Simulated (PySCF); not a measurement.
**GaBr (charge +1, doublet): density, localisation and related maps**

```xyz
2

Ga    0.0000    0.0000   -1.2064
Br    0.0000    0.0000    1.0536
```

Method: PBE0/def2-TZVPPD, non-relativistic Hamiltonian with scalar-relativistic core potentials where named, at a bond length of 2.260 Å (PySCF 2.14.0).

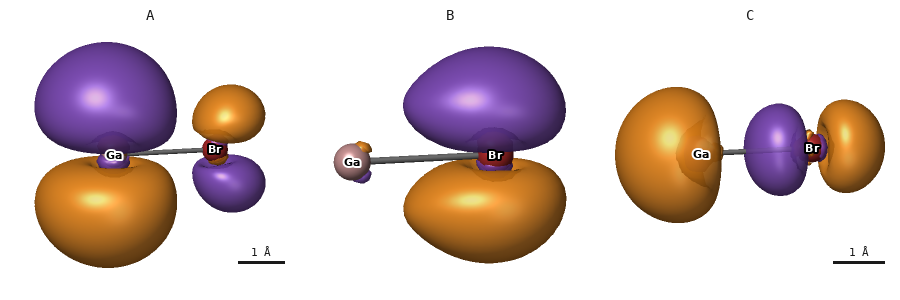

Figure 1. Three frontier α-spin orbitals, each drawn at the value that holds 80 % of its norm (orange and purple are the two phases), in no order; of a degenerate pair one member is drawn.

Q: Name the orbitals and rank them from lowest to highest energy.

A: Orbital B: π, occupied in this spin, −14.98 eV; mainly on Br (95 %).
Orbital C: σ, occupied in this spin, −14.77 eV; shared between the atoms (Ga 60 %, Br 40 %).
Orbital A: π, empty in this spin, −8.11 eV; mainly on Ga (95 %).

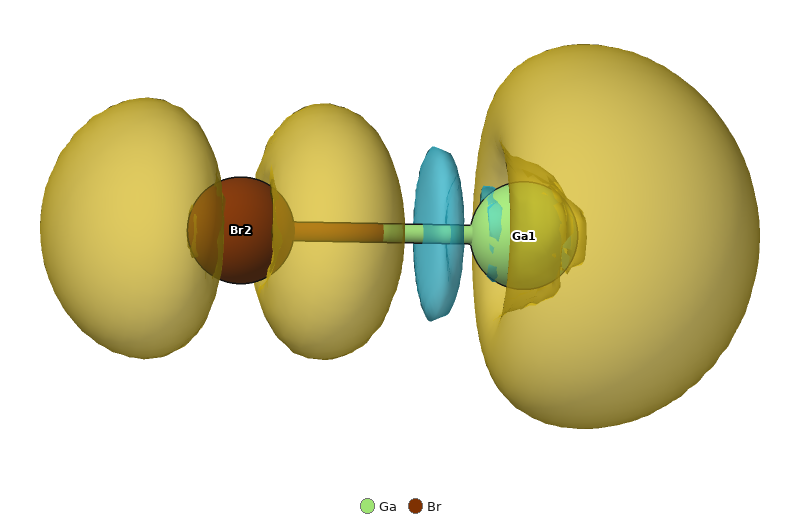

Figure 2. Isosurfaces of the spin density (α minus β) at +0.015 (yellow) and −0.015 e/Å³ (cyan), seen from one side.

Q: Which atoms carry the spin?

A: The unpaired spin (1 electron) lies mostly on Ga1 (about 0.6) and Br2 (about 0.4), in electrons by Hirshfeld's partition.

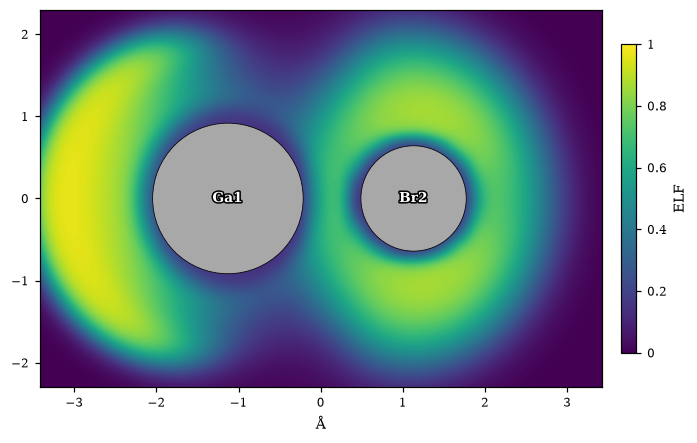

Figure 3. Electron localisation function on a plane that holds the molecular axis. Grey discs cover the atomic cores.

Q: Read the bonding off the picture.

A: Atoms in the plane: Ga and Br. Ga–Br (2.26 Å): the ELF peaks at about 0.70 in the valence shell of Br, 1.0 Å from its nucleus, and is about 0.60 at the midpoint. The ELF also peaks beside Br2, away from the bonds: non-bonding electrons, paired or unpaired.
